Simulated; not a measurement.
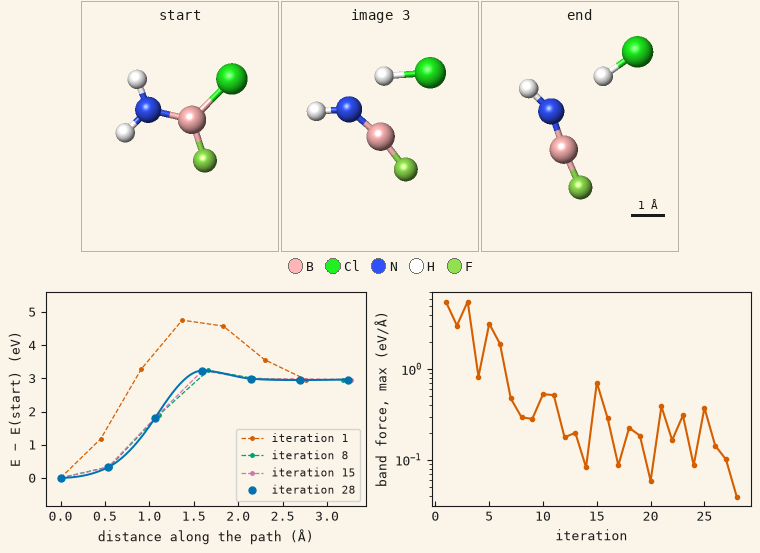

A search for the minimum-energy path of BNH₂ClF by the nudged elastic band. Images are numbered from 0 (start) to 6 (end). The plot follows the band through its iterations. A ball-and-stick model, seen face on.

Theory: RKS PBE0-D4/def2-SVP. Settings: 5 movable images; climbing image.

Q: How did the profile develop, and is the result final?

A: The run is converged, with reservations. The band converged in 28 iterations. The largest component of the band force went from 5.5 to 0.039 eV/Å. The climbing image converged on the top of the path. Its curvatures weren't checked. The largest force component is 0.28 eV/Å at the start and 0.38 eV/Å at the end; unless such forces sit on atoms held in place, that end is no minimum, and the barrier measured from it can be far off. The first iteration put the highest image at 4.75 eV. Forward barrier 3.23 eV, backward barrier 0.27 eV, with image 3 at the top; the reaction energy is +2.96 eV.

Cost: 2.2 min on 2 threads of Arm Neoverse V2, with other jobs on the host.
